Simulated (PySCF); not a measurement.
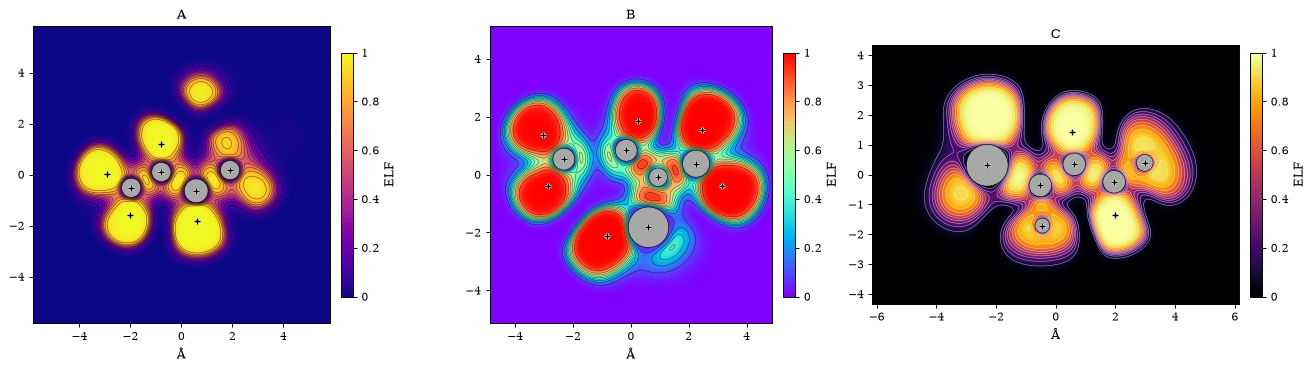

The electron localisation function of 3 systems, each on a plane through atoms (crosses mark nuclei in the plane; grey discs cover the cores).

Theory: PBE0/pcSseg-1, SCF density, gas phase, non-relativistic (PySCF 2.14.0).

System 1: C4H13BN2Si (SMILES BN([SiH2]N)C1CCC1), the plane of atoms N2, Si3 and H11. Geometry: GFN2-xTB.

```xyz
21

B    -1.1933   -1.7557   -1.0454
N    -0.5903   -0.7642   -0.2764
Si   -1.5555    0.2551    0.7847
N    -2.5996    1.1505   -0.2525
C     0.8367   -0.5660   -0.3333
C     1.6036   -0.5553    1.0066
C     2.1525    0.8420    0.6824
C     1.3348    0.8669   -0.6176
H    -0.5454   -2.4322   -1.7533
H    -2.3545   -1.9071   -0.9739
H    -0.7522    1.2638    1.4707
H    -2.1822   -0.6366    1.7753
H    -3.2801    1.7663    0.1622
H    -3.0100    0.6585   -1.0311
H     1.2533   -1.2913   -1.0354
H     2.3552   -1.3373    1.1001
H     0.9512   -0.5902    1.8755
H     3.2296    0.8699    0.5285
H     1.8830    1.6121    1.4026
H     1.9216    0.9667   -1.5290
H     0.5327    1.6007   -0.6317
```

System 2: C6H15BSi, the plane of atoms C1, C2 and B3. Geometry: GFN2-xTB.

```xyz
23

C     3.1647   -0.6892    1.1986
C     2.1102   -0.8012    0.3923
B     1.6929    0.2744   -0.6452
C     0.4652    0.0379   -1.5676
Si   -1.1347    0.6691   -0.7028
C    -0.9499    2.4965   -0.2114
C    -1.5239   -0.3605    0.8584
C    -1.8625   -1.8178    0.5612
H     3.8001    0.1827    1.1704
H     3.4467   -1.4493    1.9132
H     1.5230   -1.7114    0.4785
H     2.2947    1.2810   -0.6994
H     0.5314    0.5725   -2.5141
H     0.2968   -1.0138   -1.7964
H    -2.2512    0.5255   -1.6629
H    -0.1626    2.6260    0.5255
H    -1.8678    2.8911    0.2132
H    -0.6964    3.1094   -1.0702
H    -0.6724   -0.3284    1.5414
H    -2.3631    0.0901    1.3910
H    -2.7277   -1.8834   -0.0946
H    -2.0887   -2.3591    1.4789
H    -1.0295   -2.3152    0.0708
```

System 3: C6H9FOSi (SMILES C=CC[SiH2]/C(F)=C/C=O), the plane of atoms C7, C8 and H18. Geometry: GFN2-xTB.

```xyz
18

C     1.6717    1.2815   -1.1030
C     1.9834    0.5349   -0.0591
C     1.8104   -0.9462   -0.0023
Si    0.2525   -1.4138    1.0038
C    -1.2172   -0.6864    0.0364
F    -1.5816   -1.4251   -1.0331
C    -1.8596    0.4612    0.2761
C    -2.9451    0.9902   -0.5444
O    -3.5274    2.0223   -0.3231
H     1.2822    0.8493   -2.0106
H     1.7985    2.3501   -1.1011
H     2.3697    0.9928    0.8420
H     1.7211   -1.3490   -1.0128
H     2.6858   -1.4037    0.4596
H     0.0725   -2.8649    1.0525
H     0.2450   -0.7923    2.3279
H    -1.5639    1.0461    1.1332
H    -3.2068    0.3594   -1.4136
```

Question: Which map belongs to which system?

Answer: Panel A is system 2, C6H15BSi: the plane holds C, B and H. C–C (1.33 Å): the ELF peaks at about 0.95 between the atoms (a short, multiple covalent bond). Panel B is system 1, C4H13BN2Si: the plane holds B, N, Si, C and H. B–N (1.39 Å): the ELF peaks at about 0.90 between the atoms (a polar covalent bond). Panel C is system 3, C6H9FOSi: the plane holds Si, C, F, O and H. C–O (1.21 Å): the ELF peaks at about 0.85 between the atoms: a multiple bond.

Run times: 3 timed runs behind this (PBE0/pcSseg-1 NMR shielding; inputs of 18 to 23 atoms) needed 86 s to 1.7 min of wall time each, on one thread of Arm Neoverse N1. The hosts were shared with other jobs.
